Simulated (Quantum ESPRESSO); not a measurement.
# Thickness dependence of 2H-WTe2, part 2 of 8

What does each added layer of 2H-WTe2 bring in screening, and what does it do to the gap?

Quantum ESPRESSO 7.5; plane-wave DFT, PBE, GBRV ultrasoft pseudopotentials.

So far. Step 2 (Variable-cell relaxation, 1 layer):  The last row is no step: it is a fresh SCF in the final cell with a new plane-wave basis, +1 meV from the row before.

## 3. SCF with pw.x, 1 layer: no field

The zero-field run is the reference. tefield and dipfield are on already, so that all runs share k-points and boundary.

Level of this step: plane-wave DFT, PBE, GBRV ultrasoft pseudopotentials (Quantum ESPRESSO 7.5).

The input, n1.f0.in:

```
&control
  prefix = 'n1.f0'
  outdir = './out'
  pseudo_dir = './pseudo'
  calculation = 'scf'
  tprnfor = .true.
  tefield = .true.
  dipfield = .true.
/
&system
  ibrav = 0
  nat = 3
  ntyp = 2
  ecutwfc = 40
  ecutrho = 200
  occupations = 'smearing'
  smearing = 'fd'
  degauss = 0.004
  edir = 3
  emaxpos = 0.97
  eopreg = 0.04
  eamp = 0.0
  nbnd = 17
/
&electrons
  conv_thr = 1e-09
  mixing_beta = 0.4
  electron_maxstep = 120
  mixing_mode = 'plain'
/
ATOMIC_SPECIES
  Te  127.6000  te_pbe_v1.uspp.F.UPF
  W   183.8400  w_pbe_v1.2.uspp.F.UPF
CELL_PARAMETERS angstrom
  3.52284876700000 0.00000000000000 0.00000000000000
  -1.76142438400000 3.05087652600000 0.00000000000000
  0.00000000000000 0.00000000000000 20.98363184400000
ATOMIC_POSITIONS crystal
  Te  0.333333333300 0.666666666700 0.412890705700
  W   0.000000000000 0.000000000000 0.500000000000
  Te  0.333333333300 0.666666666700 0.587109294300
K_POINTS automatic
  12 12 1 0 0 0
```

Command:

```bash
OMP_NUM_THREADS=1 mpirun -n 8 pw.x -nk 8 -in n1.f0.in > n1.f0.out
```

The log of the run:

```text
[banner, memory and clock lines left out]
Program PWSCF v.7.5 starts
[citation notice left out]

[...]
bravais-lattice index     =            0
     lattice parameter (alat)  =       6.6572  a.u.
     unit-cell volume          =    1521.9342 (a.u.)^3
     number of atoms/cell      =            3
     number of atomic types    =            2
     number of electrons       =        26.00
     number of Kohn-Sham states=           17
     kinetic-energy cutoff     =      40.0000  Ry
     charge density cutoff     =     200.0000  Ry
     scf convergence threshold =      1.0E-09
     mixing beta               =       0.4000
     number of iterations used =            8  plain     mixing
     Exchange-correlation= SLA  PW   PBE  PBE
                           (   1   4   3   4   0   0   0)

[...]
PseudoPot. # 1 for Te read from file:
     ./pseudo/te_pbe_v1.uspp.F.UPF
     Pseudo is Ultrasoft + core correction, Zval =  6.0
     Generated by new atomic code, or converted to UPF format
     Using radial grid of  891 points,  5 beta functions with:
                l(1) =   0
                l(2) =   0
                l(3) =   1
                l(4) =   1
                l(5) =   2
     Q(r) pseudized with  6 coefficients,  rinner =    1.800   1.800   1.800
                                                       1.800   1.800

     PseudoPot. # 2 for W  read from file:
     ./pseudo/w_pbe_v1.2.uspp.F.UPF
     Pseudo is Ultrasoft + core correction, Zval = 14.0
     Generated by new atomic code, or converted to UPF format
     Using radial grid of  923 points,  8 beta functions with:
                l(1) =   0
                l(2) =   0
                l(3) =   0
                l(4) =   1
                l(5) =   1
                l(6) =   2
                l(7) =   2
                l(8) =   3
     Q(r) pseudized with  6 coefficients,  rinner =    1.350   1.350   1.350
                                                       1.350   1.350   1.350
                                                       1.350

     atomic species   valence    mass     pseudopotential
     Te                6.00   127.60000     Te( 1.00)
     W                14.00   183.84000     W ( 1.00)

     No symmetry found

[...]
number of k points=    74  Fermi-Dirac smearing, width (Ry)=  0.0040
[...]
Dense  grid:    72509 G-vectors     FFT dimensions: (  30,  30, 180)

     Smooth grid:    52185 G-vectors     FFT dimensions: (  27,  27, 160)

     Initial potential from superposition of free atoms

     starting charge      25.8992, renormalised to      26.0000

     negative rho (up, down):  6.612E-02 0.000E+00

     Adding external electric field

     Computed dipole along edir(3) :
        Dipole               -0.0000 Ry au,         -0.0000 Debye
        Dipole field         -0.0000 Ry au,

        Potential amp.        0.0000 Ry
        Total length         38.0672 bohr

     Starting wfcs are   21 randomized atomic wfcs

     per-process dynamical memory:    64.2 Mb

     Self-consistent Calculation

     iteration #  1     ecut=    40.00 Ry     beta= 0.40
     Davidson diagonalization with overlap
     ethr =  1.00E-02,  avg # of iterations =  2.0

     Threshold (ethr) on eigenvalues was too large:
     Diagonalizing with lowered threshold

     Davidson diagonalization with overlap
     ethr =  5.57E-04,  avg # of iterations =  1.1

     negative rho (up, down):  6.732E-02 0.000E+00

     Adding external electric field

     Computed dipole along edir(3) :
        Dipole               -0.0003 Ry au,         -0.0007 Debye
        Dipole field         -0.0000 Ry au,

        Potential amp.        0.0002 Ry
        Total length         38.0672 bohr

     total energy              =    -212.09137644 Ry
     estimated scf accuracy    <       0.15655308 Ry

     iteration #  2     ecut=    40.00 Ry     beta= 0.40
[...]
negative rho (up, down):  6.732E-02 0.000E+00

[...]
Dipole                0.0000 Ry au,          0.0000 Debye
[...]
total energy              =    -212.09773188 Ry
     estimated scf accuracy    <       0.34561726 Ry

     iteration #  3     ecut=    40.00 Ry     beta= 0.40
[...]
negative rho (up, down):  6.857E-02 0.000E+00

[...]
Dipole               -0.0009 Ry au,         -0.0023 Debye
[...]
total energy              =    -212.13972344 Ry
     estimated scf accuracy    <       0.00810993 Ry

     iteration #  4     ecut=    40.00 Ry     beta= 0.40
[...]
negative rho (up, down):  6.913E-02 0.000E+00

[...]
Dipole                0.0060 Ry au,          0.0152 Debye
[...]
total energy              =    -212.14056071 Ry
     estimated scf accuracy    <       0.00133821 Ry

     iteration #  5     ecut=    40.00 Ry     beta= 0.40
[...]
negative rho (up, down):  6.921E-02 0.000E+00

[...]
Dipole               -0.0096 Ry au,         -0.0244 Debye
[...]
total energy              =    -212.14084121 Ry
     estimated scf accuracy    <       0.00063793 Ry

     iteration #  6     ecut=    40.00 Ry     beta= 0.40
[...]
negative rho (up, down):  6.926E-02 0.000E+00

[...]
Dipole                0.0001 Ry au,          0.0002 Debye
[...]
total energy              =    -212.14084332 Ry
     estimated scf accuracy    <       0.00048663 Ry

[...]
iteration # 10     ecut=    40.00 Ry     beta= 0.40
[...]
negative rho (up, down):  6.908E-02 0.000E+00

[...]
Dipole               -0.0000 Ry au,         -0.0001 Debye
[...]
total energy              =    -212.14090012 Ry
     estimated scf accuracy    <       0.00000019 Ry

     iteration # 11     ecut=    40.00 Ry     beta= 0.40
[...]
negative rho (up, down):  6.908E-02 0.000E+00

[...]
Dipole                0.0000 Ry au,          0.0001 Debye
[...]
total energy              =    -212.14090014 Ry
     estimated scf accuracy    <          1.0E-08 Ry

     iteration # 12     ecut=    40.00 Ry     beta= 0.40
[...]
negative rho (up, down):  6.907E-02 0.000E+00

[...]
Dipole               -0.0000 Ry au,         -0.0000 Debye
[...]
total energy              =    -212.14090014 Ry
     estimated scf accuracy    <          2.5E-09 Ry

     iteration # 13     ecut=    40.00 Ry     beta= 0.40
[...]
negative rho (up, down):  6.907E-02 0.000E+00

[...]
Dipole                0.0001 Ry au,          0.0002 Debye
[...]
End of self-consistent calculation

          k = 0.0000 0.0000 0.0000 (  6571 PWs)   bands (ev):

   -73.6209 -37.8399 -37.7712 -37.7712 -12.7429 -11.6071  -5.3226  -1.7461
    -1.3807  -1.3807  -0.4671  -0.4671  -0.2202   3.5006   3.5006   3.7416
     3.7416

          k = 0.0000 0.0962 0.0000 (  6531 PWs)   bands (ev):

   -73.6207 -37.8382 -37.7782 -37.7727 -12.6399 -11.5387  -5.2033  -1.8703
    -1.6587  -1.2958  -0.6193  -0.4980  -0.2214   3.1319   3.1369   3.5369
     3.6216

[...]
the Fermi energy is     0.9746 ev

!    total energy              =    -212.14090014 Ry
     estimated scf accuracy    <          2.3E-10 Ry
     smearing contrib. (-TS)   =      -0.00000010 Ry
     internal energy E=F+TS    =    -212.14090004 Ry

     The total energy is F=E-TS. E is the sum of the following terms:
     one-electron contribution =    -920.19401030 Ry
     hartree contribution      =     460.43300672 Ry
     xc contribution           =     -70.18243601 Ry
     ewald contribution        =     317.80253955 Ry
     electric field correction =       0.00000000 Ry

     convergence has been achieved in  13 iterations

     negative rho (up, down):  6.907E-02 0.000E+00

     Forces acting on atoms (cartesian axes, Ry/au):

     atom    1 type  1   force =    -0.00000002    0.00000003   -0.00538197
     atom    2 type  2   force =     0.00000003   -0.00000007   -0.00000518
     atom    3 type  1   force =    -0.00000001    0.00000003    0.00538715

     Total force =     0.007615     Total SCF correction =     0.000088

[...]
```

Elapsed: 34 s, on 8 MPI ranks of Arm Neoverse V1, shared host; peak memory 0.92 GiB.

Read from the output:

| Item | Value |
| --- | --- |
| free energy | -2886.3240 eV |
| Fermi energy | 0.9746 eV |
| dipole along the normal | 4.16e-5 e·Å |
| valence top, on the run's zero | 0.4052 eV |
| conduction bottom, on the run's zero | 1.572 eV |
| gap by band count | 1.166 eV |

The run needed 13 iterations to bring the estimated error under 1e-09 Ry; the largest force on any atom, held or free, is 0.14 eV/Å.

## 4. Potential by pp.x, 1 layer

The vacuum level is read from the electrostatic potential (plot_num = 11), averaged over planes.

The input, n1.f0.pot.in:

```
&inputpp
  prefix = 'n1.f0'
  outdir = './out'
  filplot = 'n1.f0.pot.dat'
  plot_num = 11
/
```

Command:

```bash
OMP_NUM_THREADS=1 mpirun -n 8 pp.x -in n1.f0.pot.in > n1.f0.pot.out
```

The log of the run:

```text
[banner, memory and clock lines left out]
Program POST-PROC v.7.5 starts

          URL

     ./out/n1.f0.save/

     IMPORTANT: XC functional enforced from input :
     Exchange-correlation= PBE
                           (   1   4   3   4   0   0   0)
     Any further DFT definition will be discarded
     Please, verify this is what you really want

     negative rho (up, down):  6.907E-02 0.000E+00

     Adding external electric field

     Computed dipole along edir(3) :
        Dipole                0.0001 Ry au,          0.0002 Debye
        Dipole field          0.0000 Ry au,

        Potential amp.       -0.0000 Ry
        Total length         38.0672 bohr

     Calling punch_plot, plot_num =  11

     Adding external electric field

     Computed dipole along edir(3) :
        Dipole                0.0001 Ry au,          0.0002 Debye
        Dipole field          0.0000 Ry au,

        Potential amp.       -0.0000 Ry
        Total length         38.0672 bohr

     Writing data to file  n1.f0.pot.dat
     Message from routine chdens:
     namelist plot not found or invalid, exiting
```

Elapsed: 0.99 s, on 8 MPI ranks; peak memory 0.09 GiB.

This step gave:

- slope of the potential above: 1.01e-4 eV/Å
- upper vacuum line continued to the top atoms, over the valence top: 4.603 eV
- slope of the potential below: -8.25e-5 eV/Å
- lower vacuum line continued to the bottom atoms, over the valence top: 4.603 eV
- vacuum level at the upper face over the valence top of the mesh: 4.603 eV
- vacuum level at the lower face over the valence top of the mesh: 4.604 eV

Electrostatic potential energy of an electron, with the sawtooth; zero at the highest filled level of the SCF mesh. Table of potential energy, planar mean by z:

```
z (Å)  potential energy, planar mean (eV)
    0                                4.60
    2                                4.60
    4                                4.60
    6                                4.56
    8                                4.79
   10                               -6.95
   12                                16.1
   14                                3.99
   16                                4.60
   18                                4.60
   20                                4.60
```

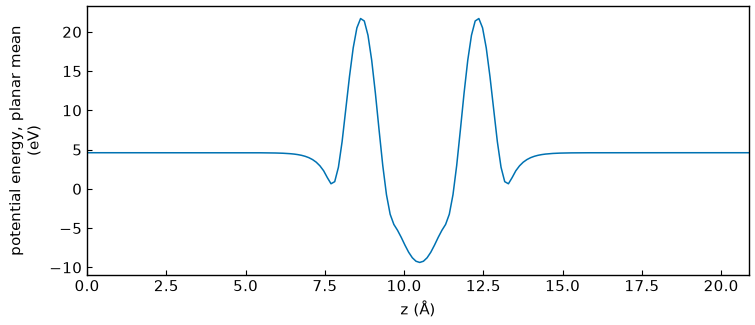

Potential energy, planar mean, plotted against z.

## 5. Ground state, 1 layer: field 0.1 V/Å

eamp is the field in Hartree atomic units (1 a.u. = 51.42 V/Å). With dipfield on, it is the field in the vacuum beside an isolated sheet. The run starts from the density of the one before.

n1.f1.in, as its differences from the input of step 3:

```diff
@@ -1,3 +1,3 @@
 &control
-  prefix = 'n1.f0'
+  prefix = 'n1.f1'
   outdir = './out'
@@ -21,3 +21,3 @@
   eopreg = 0.04
-  eamp = 0.0
+  eamp = 0.00194469
   nbnd = 17
@@ -29,2 +29,3 @@
   mixing_mode = 'plain'
+  startingpot = 'file'
 /
```

Command:

```bash
cp -r out/n1.f0.save out/n1.f1.save
OMP_NUM_THREADS=1 mpirun -n 8 pw.x -nk 8 -in n1.f1.in > n1.f1.out
```

The log of the run:

```text
[banner, memory and clock lines left out]
Program PWSCF v.7.5 starts
[...]
number of electrons       =        26.00
     number of Kohn-Sham states=           17
     kinetic-energy cutoff     =      40.0000  Ry
     charge density cutoff     =     200.0000  Ry
[...]
number of k points=    74  Fermi-Dirac smearing, width (Ry)=  0.0040
[...]
Dense  grid:    72509 G-vectors     FFT dimensions: (  30,  30, 180)
[...]
The initial density is read from file :
[...]
negative rho (up, down):  6.907E-02 0.000E+00
[...]
Starting wfcs are   21 randomized atomic wfcs
[...]
negative rho (up, down):  6.916E-02 0.000E+00
[...]
estimated scf accuracy    <       0.01527347 Ry
[...]
negative rho (up, down):  6.916E-02 0.000E+00
[...]
estimated scf accuracy    <       0.22303715 Ry
[...]
negative rho (up, down):  6.916E-02 0.000E+00
[...]
estimated scf accuracy    <       0.00009623 Ry
[...]
negative rho (up, down):  6.915E-02 0.000E+00
[...]
estimated scf accuracy    <       0.00004226 Ry
[...]
negative rho (up, down):  6.913E-02 0.000E+00
[...]
estimated scf accuracy    <       0.00001050 Ry
[...]
negative rho (up, down):  6.910E-02 0.000E+00
[...]
estimated scf accuracy    <       0.00000020 Ry
[...]
negative rho (up, down):  6.909E-02 0.000E+00
[...]
estimated scf accuracy    <       0.00000003 Ry
[...]
negative rho (up, down):  6.907E-02 0.000E+00
[...]
estimated scf accuracy    <       0.00000001 Ry
[...]
negative rho (up, down):  6.907E-02 0.000E+00
[...]
estimated scf accuracy    <          2.2E-09 Ry
[...]
negative rho (up, down):  6.907E-02 0.000E+00
[...]
Computed dipole along edir(3) :
        Dipole                0.0711 Ry au,          0.1807 Debye
        Dipole field          0.0006 Ry au,
        E field amplitude [Ha a.u.]:  1.9447E-03
        Potential amp.        0.1034 Ry
        Total length         38.0672 bohr
[...]
the Fermi energy is     0.9886 ev
!    total energy              =    -212.14103865 Ry
     estimated scf accuracy    <          9.3E-10 Ry
     smearing contrib. (-TS)   =      -0.00000010 Ry
     internal energy E=F+TS    =    -212.14103855 Ry
[...]
one-electron contribution =    -920.19282000 Ry
     hartree contribution      =     460.43187653 Ry
     xc contribution           =     -70.18239990 Ry
     ewald contribution        =     317.80253955 Ry
     electric field correction =      -0.00023473 Ry
     convergence has been achieved in  10 iterations
     negative rho (up, down):  6.907E-02 0.000E+00
[...]
Total force =     0.007656     Total SCF correction =     0.000173
[...]
```

It took 28 s on 8 MPI ranks; peak memory 1.2 GiB; 3.8 min of CPU time.

This step gave:

```
free energy                          : -2886.3259 eV
Fermi energy                         : 0.9886 eV
dipole along the normal              : 0.03762 e·Å
valence top, on the run's zero       : 0.4192 eV
conduction bottom, on the run's zero : 1.586 eV
```

(Part 2 of 8 ends here.)

[Logs are printed without paths, hosts, clocks, repeated set-up lines and the standing remarks that a program may print on its own settings, such as how far it seeks lower states.]

[Hosts, paths, dates, database ids (printed as entryN), source tags and the programs' standing remarks are cut or masked in the printed files.]

[Maps of the electrostatic potential energy from the unnamed code leave out the sawtooth potential of an applied field or a dipole correction, so their vacuum need not be flat; planar profiles and work functions include it.]
